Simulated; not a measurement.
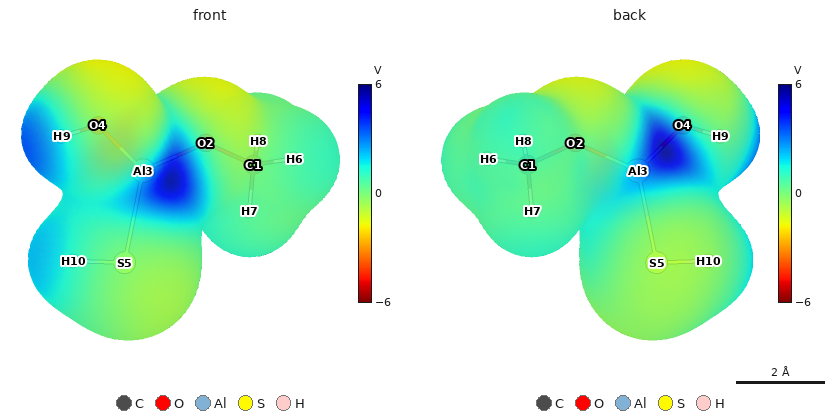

The picture shows: CH₅AlO₂S (SMILES C[O][Al]([OH])[SH]). The electrostatic potential painted on the density surface at 0.004 e/bohr³, seen from the front and from behind; red is negative and blue positive.

Geometry: PBE0-D4/def2-TZVP.

Method: RKS PBE0-D4/def2-TZVPP.

| atom | x (Å) | y (Å) | z (Å) |
| --- | --- | --- | --- |
| C | -0.5664 | 0.6510 | 1.7888 |
| O | -0.2939 | -0.4122 | 0.9243 |
| Al | 0.2183 | -0.5578 | -0.6616 |
| O | 0.4050 | -2.1124 | -1.2849 |
| S | 0.6054 | 1.2659 | -1.7974 |
| H | 0.0650 | 0.5798 | 2.6803 |
| H | -0.3892 | 1.6300 | 1.3259 |
| H | -1.6121 | 0.6142 | 2.1107 |
| H | 0.6903 | -2.3106 | -2.1736 |
| H | 0.9606 | 0.6010 | -2.9096 |

Describe the electrostatic potential map.

Answer. The most negative region (about −1.7 V) lies over O4, the most positive (about +5.2 V) over Al3. O4 is a likely acceptor of a hydrogen bond.

Timing: the PBE0-D4/def2-TZVPP single point behind this (10 atoms in its input) took 2.9 s on 4 threads of Arm Neoverse V1. Launch command: `dft run in.yaml --threads 4 --pin off --events-out ev --progress --plain --max-ram 10444MiB`. The host was shared, and the program was a development build.
